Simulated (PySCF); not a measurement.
## HF: a changed input and its effect

System: HF, SMILES F.
Method of run A: GIAO PBE0/pcSseg-1 NMR shielding, non-relativistic, IEF-PCM dichloromethane (PySCF 2.14.0).

The geometry comes from this level: PBE0-D3(BJ)/def2-SVP. Text and figures count atoms from 1; the logs count them from 0 in places.

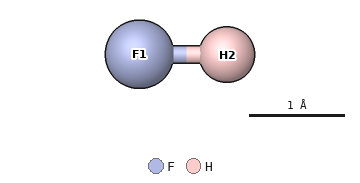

Fig. 1: The structure as given in the input (ball-and-stick view, seen on its broad side; atoms are numbered from 1 in the order of the input).

## Input, run A
```
{"job": {"kind": "nmr", "xc": "PBE0", "basis": "pcSseg-1", "solvent": "dichloromethane", "pop": false}, "charge": 0, "multiplicity": 1}
F      0.443669    -0.081788     0.089242
H     -0.440915     0.083057    -0.103391
```

The first line tells a small driver script what to run in PySCF; the rest is the geometry in Å.

Command:
```bash
OMP_NUM_THREADS=1 python <driver script> task.json out
```

Hardware: 1 CPU thread, shared host.

## Output (run A)
```
coarse grid: 1712 points
cycle   1  E = -100.2981525105  dE = -5.022e-02  |g| = 4.735e-01  |ddm| = 8.683e-01
cycle   2  E = -100.2868275133  dE =  1.132e-02  |g| = 5.820e-01  |ddm| = 4.401e-01
cycle   3  E = -100.3316911696  dE = -4.486e-02  |g| = 1.535e-02  |ddm| = 2.268e-01
cycle   4  E = -100.3317233449  dE = -3.218e-05  |g| = 2.679e-03  |ddm| = 6.306e-03
cycle   5  E = -100.3317242373  dE = -8.924e-07  |g| = 4.749e-05  |ddm| = 1.016e-03
final grid: 16976 points
cycle   6  E = -100.3415369993  dE = -1.056e-05  |g| = 2.907e-03  |ddm| = 6.372e-03
cycle   7  E = -100.3415365882  dE =  4.111e-07  |g| = 3.415e-03  |ddm| = 2.389e-03
cycle   8  E = -100.3415380813  dE = -1.493e-06  |g| = 5.039e-05  |ddm| = 1.301e-03
cycle   9  E = -100.3415380818  dE = -4.774e-10  |g| = 4.611e-06  |ddm| = 3.260e-05
converged SCF energy = -100.3415380818

GIAO shielding tensors (ppm)
atom      isotropic    diamagn.    paramagn.     s11        s22        s33       span
  0 F      420.268     465.759     -45.491    389.311    389.315    482.178     92.867
  1 H       27.881      28.821      -0.940     20.145     20.145     43.353     23.208
```

The input of run B differs as follows (lines with − go, lines with + come):
```diff
-"solvent": "dichloromethane"
-"pop": false
+"solvent": "chloroform"
+"pop": true
```

Predict how the results change.

The total energy of run B is 0.7 kcal/mol higher: the change of the electrostatic solvation energy at this fixed geometry, without cavity or dispersion terms. The LUMO goes from 1.95 to 1.85 eV. Of all shieldings, the largest change is that of F1, by −1.4 ppm. The number of SCF iterations is the same.

## Output (run B)
```
coarse grid: 1712 points
cycle   1  E = -100.2964788626  dE = -4.855e-02  |g| = 4.759e-01  |ddm| = 8.684e-01
cycle   2  E = -100.2848548290  dE =  1.162e-02  |g| = 5.868e-01  |ddm| = 4.457e-01
cycle   3  E = -100.3305821143  dE = -4.573e-02  |g| = 1.579e-02  |ddm| = 2.296e-01
cycle   4  E = -100.3306164308  dE = -3.432e-05  |g| = 2.769e-03  |ddm| = 6.609e-03
cycle   5  E = -100.3306173821  dE = -9.513e-07  |g| = 5.186e-05  |ddm| = 1.044e-03
final grid: 16976 points
cycle   6  E = -100.3404413682  dE = -1.049e-05  |g| = 2.913e-03  |ddm| = 6.371e-03
cycle   7  E = -100.3404409432  dE =  4.250e-07  |g| = 3.437e-03  |ddm| = 2.407e-03
cycle   8  E = -100.3404424586  dE = -1.515e-06  |g| = 4.705e-05  |ddm| = 1.311e-03
cycle   9  E = -100.3404424590  dE = -4.193e-10  |g| = 4.342e-06  |ddm| = 3.050e-05
converged SCF energy = -100.3404424590

GIAO shielding tensors (ppm)
atom      isotropic    diamagn.    paramagn.     s11        s22        s33       span
  0 F      418.908     465.614     -46.705    387.272    387.276    482.177     94.904
  1 H       28.087      28.936      -0.849     20.414     20.414     43.432     23.018
```

## The two runs side by side

| quantity | run A | run B |
| --- | --- | --- |
| outcome | converged | converged |
| total energy (hartree) | −100.341538 | −100.340442 |
| HOMO (eV) | −11.34 | −11.33 |
| LUMO (eV) | 1.95 | 1.85 |
| dipole moment (D) | 2.07 | 2.04 |
| shielding of F1 (ppm) | 420.3 | 418.9 |
| shielding of H2 (ppm) | 27.9 | 28.1 |
| SCF iterations | 9 | 9 |
| basis functions | 22 | 22 |
| wall time (shared host) | 0.6 s | 1.8 s |
